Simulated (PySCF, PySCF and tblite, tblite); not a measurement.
# C₅H₉NO: a path driven as rotation about a bond, and NMR exchange

Aim: the barrier and rate of rotation about a bond in C₅H₉NO (`CC(=O)/C=C(/C)N`), and what it does to NMR lines.

Programs: PySCF 2.14.0 with density-fitted response routines of our own, and tblite 0.8.0. All values are computed, except where a source is named. Atoms count from 0 throughout.

### 1 The molecule as given

16 atoms, charge 0, multiplicity 1; geometry from: force field or distance geometry start.

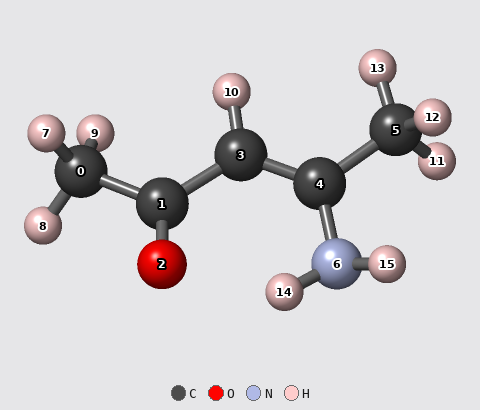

The starting geometry (carbon dark grey, oxygen red, nitrogen light blue, hydrogen pink), atoms numbered.

### 2 GFN2-xTB relaxation, start minimum

The job: settings as JSON, then the geometry in Å.

```
{"job": {"xc": "GFN2-xTB", "basis": "xTB", "kind": "relax"}, "charge": 0, "multiplicity": 1}
C      2.288500    -0.808900    -1.356100
C      1.254500     0.175700    -0.845400
O      1.336000     1.366900    -1.099500
C      0.191300    -0.370600     0.043400
C     -0.940400     0.284800     0.357500
C     -1.960900    -0.337300     1.272100
N     -1.269000     1.536200    -0.150500
H      3.184200    -0.751800    -0.730300
H      2.532000    -0.554400    -2.388500
H      1.882300    -1.827400    -1.342400
H      0.374100    -1.370600     0.449300
H     -2.923200    -0.442500     0.766000
H     -2.103100     0.292900     2.170700
H     -1.648600    -1.332600     1.614500
H     -0.463400     2.013900    -0.568900
H     -1.741800     2.134800     0.538100
```

Command:

```sh
OMP_NUM_THREADS=1 python ens_run.py task.json out
```

One launch serves the whole session.

The log of the run:

```text
step      E/eV     max force
  0    -605.60635    1.527
  1    -605.66449    0.787
  2    -605.69272    0.555
  3    -605.71991    0.332
  4    -605.73357    0.335
  5    -605.74881    0.364
  6    -605.76511    0.307
  7    -605.77623    0.359
  8    -605.78416    0.271
  9    -605.79174    0.205
 10    -605.80074    0.233
 11    -605.80665    0.156
 12    -605.80986    0.196
 13    -605.81321    0.177
 14    -605.81687    0.213
 15    -605.82172    0.190
 16    -605.82427    0.134
 17    -605.82737    0.124
 18    -605.83007    0.139
 19    -605.83242    0.137
 20    -605.83360    0.182
 21    -605.83462    0.063
 22    -605.83526    0.060
 23    -605.83587    0.058
 24    -605.83610    0.044
 25    -605.83633    0.036
 26    -605.83654    0.038
 27    -605.83676    0.036
 28    -605.83697    0.037
 29    -605.83721    0.045
 30    -605.83750    0.050
 31    -605.83781    0.044
 32    -605.83812    0.055
 33    -605.83845    0.057
 34    -605.83880    0.050
 35    -605.83914    0.055
 36    -605.83940    0.042
 37    -605.83961    0.038
 38    -605.83978    0.033
 39    -605.83991    0.025
 40    -605.83999    0.024
 41    -605.84006    0.022
 42    -605.84014    0.028
 43    -605.84027    0.033
 44    -605.84044    0.034
 45    -605.84065    0.039
 46    -605.84091    0.046
 47    -605.84126    0.054
 48    -605.84173    0.055
 49    -605.84222    0.048
 50    -605.84264    0.062
 51    -605.84315    0.065
 52    -605.84385    0.074
 53    -605.84441    0.096
 54    -605.84487    0.057
 55    -605.84529    0.037
 56    -605.84567    0.058
 57    -605.84596    0.060
 58    -605.84637    0.045
 59    -605.84665    0.027
 60    -605.84682    0.043
 61    -605.84698    0.039
 62    -605.84716    0.050
 63    -605.84742    0.033
 64    -605.84762    0.029
 65    -605.84778    0.027
 66    -605.84794    0.028
 67    -605.84810    0.028
 68    -605.84825    0.028
 69    -605.84842    0.024
 70    -605.84857    0.039
 71    -605.84869    0.038
 72    -605.84881    0.035
 73    -605.84904    0.027
 74    -605.84925    0.040
 75    -605.84961    0.045
 76    -605.84992    0.033
 77    -605.85011    0.024
 78    -605.85022    0.020
 79    -605.85032    0.024
 80    -605.85043    0.026
 81    -605.85057    0.026
 82    -605.85074    0.026
 83    -605.85092    0.034
 84    -605.85103    0.034
 85    -605.85115    0.029
 86    -605.85129    0.024
 87    -605.85143    0.026
 88    -605.85153    0.024
 89    -605.85160    0.023
 90    -605.85167    0.023
 91    -605.85180    0.029
 92    -605.85197    0.031
 93    -605.85213    0.032
 94    -605.85225    0.036
 95    -605.85232    0.031
 96    -605.85243    0.022
 97    -605.85255    0.020
 98    -605.85265    0.020
 99    -605.85271    0.016
100    -605.85275    0.014
101    -605.85278    0.011
102    -605.85282    0.010
103    -605.85284    0.013
104    -605.85286    0.010
105    -605.85287    0.007
106    -605.85288    0.008
107    -605.85288    0.006
108    -605.85289    0.005
109    -605.85289    0.004
110    -605.85289    0.004
111    -605.85290    0.003
112    -605.85290    0.003
113    -605.85290    0.003
```

Hardware: 1 thread of Intel Xeon 6975P-C, shared host.

The energy fell by 0.247 eV, and the atoms moved 0.30 Å (root mean square).

### 3 Relaxed scan, rotation

The job: settings as JSON, then the geometry in Å.

```
{"job": {"xc": "GFN2-xTB", "basis": "xTB", "coordinate": [["t", [3, 4, 6, 14], 0.25], ["t", [3, 4, 6, 15], 0.25], ["t", [5, 4, 6, 14], 0.25], ["t", [5, 4, 6, 15], 0.25]], "kind": "drive"}, "charge": 0, "multiplicity": 1}
C      2.287458    -0.781737    -1.313521
C      1.146001     0.139770    -0.938778
O      1.078285     1.277281    -1.408158
C      0.187826    -0.408410    -0.025130
C     -0.901258     0.291696     0.415209
C     -1.894343    -0.296034     1.370642
N     -1.127897     1.546455     0.003798
H      2.833531    -1.076359    -0.419823
H      2.961037    -0.276027    -2.000125
H      1.895295    -1.680169    -1.785730
H      0.342398    -1.415749     0.323829
H     -2.881528    -0.325759     0.910526
H     -1.959139     0.318917     2.267580
H     -1.610515    -1.303914     1.656035
H     -0.442353     1.928066    -0.646261
H     -1.922396     2.070916     0.319740
```

The log of the run:

```text
point  coordinate     E/eV
  0    -75.600     -605.81880
  1    -61.200     -605.71085
  2    -46.400     -605.55415
  3    -31.200     -605.39094
  4    -15.700     -605.26795
  5      0.000     -605.22286
  6     15.800     -605.26739
  7     31.400     -605.39145
  8     46.500     -605.55612
  9     61.300     -605.71238
 10     75.700     -605.81715
 11     90.000     -605.85230
```

Hardware: 1 thread of Intel Xeon 6975P-C, shared host.

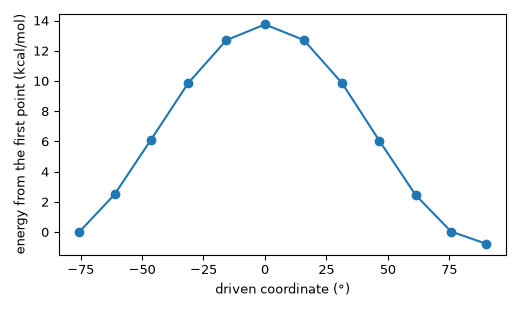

Energy along the scan.

### 4 Nudged elastic band, leg 1

The job, as its differences from that of step 3:

```diff
@@ -1,2 +1,2 @@
-{"job": {"xc": "GFN2-xTB", "basis": "xTB", "coordinate": [["t", [3, 4, 6, 14], 0.25], ["t", [3, 4, 6, 15], 0.25], ["t", [5, 4, 6, 14], 0.25], ["t", [5, 4, 6, 15], 0.25]], "kind": "drive"}, "charge": 0, "multiplicity": 1}
+{"job": {"xc": "GFN2-xTB", "basis": "xTB", "kind": "neb"}, "charge": 0, "multiplicity": 1}
 C      2.287458    -0.781737    -1.313521
```

The log of the run:

```text
image   E - E0 / eV
  0       0.0000
  1       0.1234
  2       0.4615
  3       0.6301
  4       0.4042
  5       0.0806
  6       0.0000
```

Hardware: 1 thread of Intel Xeon 6975P-C, shared host.

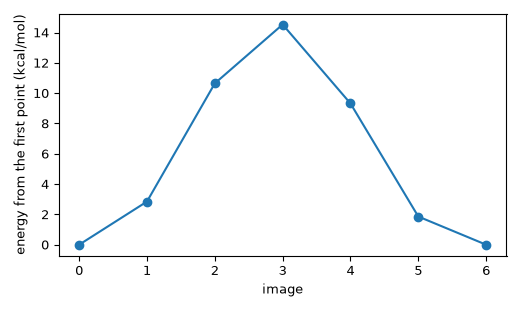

Energy along the band.

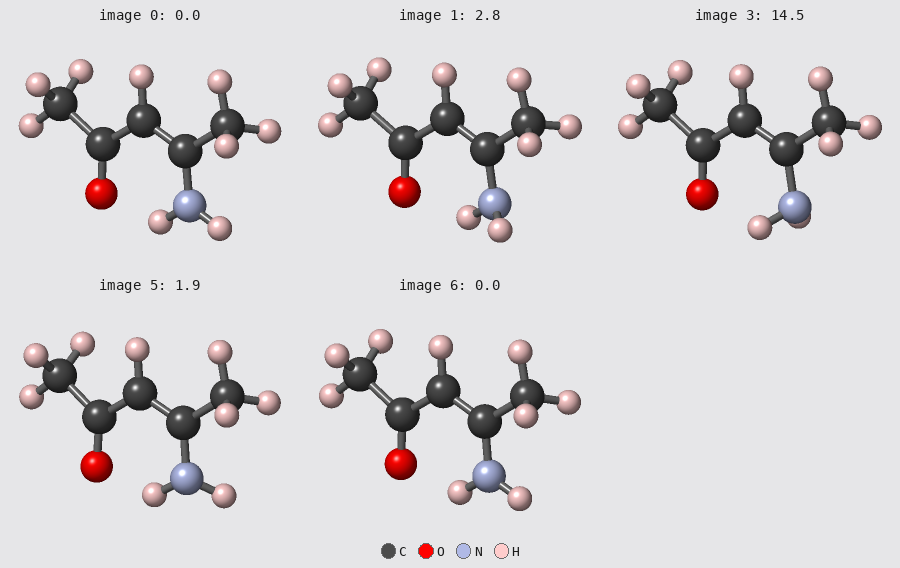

Images along the band, with energies in kcal/mol.

### 5 Saddle search, leg 1

The job: settings as JSON, then the geometry in Å.

```
{"job": {"xc": "GFN2-xTB", "basis": "xTB", "kind": "saddle"}, "charge": 0, "multiplicity": 1}
C      2.292054    -0.717025    -1.168906
C      1.135061     0.194529    -0.830627
O      1.048430     1.319711    -1.288327
C      0.148956    -0.390045     0.074365
C     -0.947796     0.260141     0.508576
C     -1.948152    -0.372148     1.419328
N     -1.282462     1.593021     0.156567
H      2.817490    -0.998971    -0.258650
H      2.979872    -0.212244    -1.841825
H      1.917271    -1.622915    -1.641332
H      0.332446    -1.402911     0.399430
H     -2.908293    -0.424277     0.908092
H     -2.088466     0.258506     2.294827
H     -1.643703    -1.367332     1.728888
H     -1.345467     1.673105    -0.857331
H     -0.507241     2.208855     0.396925
```

The log of the run:

```text
step      E/eV     max force
  0    -605.22283   0.0480
  1    -605.22337   0.0671
  2    -605.22349   0.0216
  3    -605.22354   0.0024
lowest wavenumbers (cm-1): -434.2 77.3 109.9 116.1 145.6 189.7
```

Point group Cs; 1 imaginary mode, 434i cm⁻¹, carried by H15, H14. Steps downhill from it reached both ends.

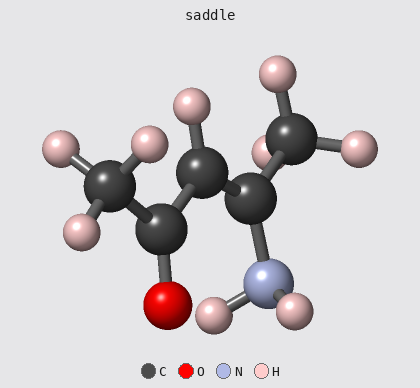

The saddle point.

### 6 Saddle search, other pyramid

The job: settings as JSON, then the geometry in Å.

```
{"job": {"xc": "GFN2-xTB", "basis": "xTB", "kind": "saddle"}, "charge": 0, "multiplicity": 1}
C      2.293296    -0.715339    -1.167026
C      1.139368     0.197580    -0.822543
O      1.057098     1.327982    -1.267465
C      0.150461    -0.390968     0.076618
C     -0.950378     0.256649     0.501788
C     -1.945894    -0.370675     1.421080
N     -1.293271     1.584058     0.137017
H      2.814849    -1.005516    -0.257084
H      2.983083    -0.208912    -1.836701
H      1.916380    -1.617295    -1.645195
H      0.334205    -1.403104     0.404762
H     -2.920800    -0.381341     0.937029
H     -2.040838     0.241883     2.315747
H     -1.662442    -1.381838     1.696554
H     -1.405340     2.149238     0.977401
H     -2.221070     1.591622    -0.284148
```

The log of the run:

```text
step      E/eV     max force
  0    -604.90411   0.8666
  1    -604.96473   0.1151
  2    -604.96540   0.0306
  3    -604.96545   0.0103
  4    -604.96546   0.0052
  5    -604.96546   0.0104
  6    -604.96547   0.0010
lowest wavenumbers (cm-1): -462.2 29.6 102.9 129.9 158.3 162.9
```

Point group Cs; 1 imaginary mode, 462i cm⁻¹, carried by H15, H14. Steps downhill from it reached both ends.

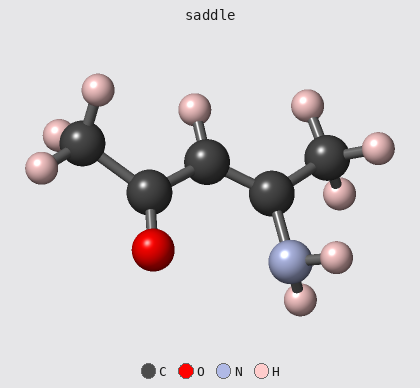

The saddle point.

### 7 Shieldings, start: PBE0/pcSseg-1 in chloroform

The job: settings as JSON, then the geometry in Å.

```
{"job": {"kind": "nmr", "xc": "PBE0", "basis": "pcSseg-1", "solvent": "chloroform", "pop": false}, "charge": 0, "multiplicity": 1}
C      2.287458    -0.781737    -1.313521
C      1.146001     0.139770    -0.938778
O      1.078285     1.277281    -1.408158
C      0.187826    -0.408410    -0.025130
C     -0.901258     0.291696     0.415209
C     -1.894343    -0.296034     1.370642
N     -1.127897     1.546455     0.003798
H      2.833531    -1.076359    -0.419823
H      2.961037    -0.276027    -2.000125
H      1.895295    -1.680169    -1.785730
H      0.342398    -1.415749     0.323829
H     -2.881528    -0.325759     0.910526
H     -1.959139     0.318917     2.267580
H     -1.610515    -1.303914     1.656035
H     -0.442353     1.928066    -0.646261
H     -1.922396     2.070916     0.319740
```

The log of the run:

```text
coarse grid: 13160 points
cycle   1  E = -325.3470971129  dE =  1.007e+00  |g| = 8.010e-01  |ddm| = 3.562e+00
cycle   2  E = -325.0791150337  dE =  2.680e-01  |g| = 1.416e+00  |ddm| = 2.116e+00
cycle   3  E = -325.4677118925  dE = -3.886e-01  |g| = 2.091e-01  |ddm| = 1.625e+00
cycle   4  E = -325.4772739188  dE = -9.562e-03  |g| = 4.183e-02  |ddm| = 1.963e-01
cycle   5  E = -325.4776287153  dE = -3.548e-04  |g| = 1.186e-02  |ddm| = 3.525e-02
cycle   6  E = -325.4776603471  dE = -3.163e-05  |g| = 3.443e-03  |ddm| = 1.072e-02
cycle   7  E = -325.4776627430  dE = -2.396e-06  |g| = 8.957e-04  |ddm| = 2.812e-03
final grid: 126592 points
cycle   8  E = -325.5265266191  dE = -2.404e-05  |g| = 1.329e-02  |ddm| = 3.621e-02
cycle   9  E = -325.5264539032  dE =  7.272e-05  |g| = 2.375e-02  |ddm| = 2.916e-02
cycle  10  E = -325.5265619774  dE = -1.081e-04  |g| = 2.320e-03  |ddm| = 1.991e-02
cycle  11  E = -325.5265630758  dE = -1.098e-06  |g| = 1.742e-04  |ddm| = 1.837e-03
cycle  12  E = -325.5265630770  dE = -1.207e-09  |g| = 1.830e-04  |ddm| = 3.238e-04
cycle  13  E = -325.5265630849  dE = -7.904e-09  |g| = 2.266e-05  |ddm| = 1.574e-04
cycle  14  E = -325.5265630850  dE = -1.079e-10  |g| = 1.078e-05  |ddm| = 3.042e-05
converged SCF energy = -325.5265630850

GIAO shielding tensors (ppm)
atom      isotropic    diamagn.    paramagn.     s11        s22        s33       span
  0 C      154.632     250.983     -96.352    128.123    143.813    191.958     63.835
  1 C      -14.460     247.450    -261.910    -91.808    -54.895    103.323    195.132
  2 O     -157.671     406.105    -563.775   -561.211   -252.157    340.356    901.567
  3 C       90.633     260.229    -169.597     -3.355    130.948    144.305    147.660
  4 C       20.533     254.057    -233.524    -69.958    -11.154    142.712    212.670
  5 C      163.991     247.583     -83.592    143.363    156.351    192.259     48.896
  6 N      150.985     324.289    -173.304     44.366    202.134    206.454    162.088
  7 H       29.213      29.464      -0.251     25.829     28.924     32.885      7.056
  8 H       30.080      28.439       1.641     26.741     28.574     34.925      8.184
  9 H       29.208      29.309      -0.101     25.845     28.882     32.899      7.054
 10 H       26.509      36.332      -9.823     23.793     23.968     31.765      7.971
 11 H       29.532      28.119       1.413     25.830     27.601     35.165      9.335
 12 H       29.569      28.285       1.284     25.818     27.714     35.176      9.358
 13 H       30.020      29.962       0.058     25.587     29.244     35.229      9.641
 14 H       20.909      33.947     -13.037     10.405     21.023     31.299     20.894
 15 H       26.713      31.757      -5.044     21.961     24.895     33.283     11.322
```

It took 15 s on 1 thread of Intel Xeon 6975P-C, shared host; peak memory 0.85 GiB.

This run: HOMO -6.24 eV, LUMO -0.63 eV; dipole 4.31 D.

(Continued in part 2 of 2.)
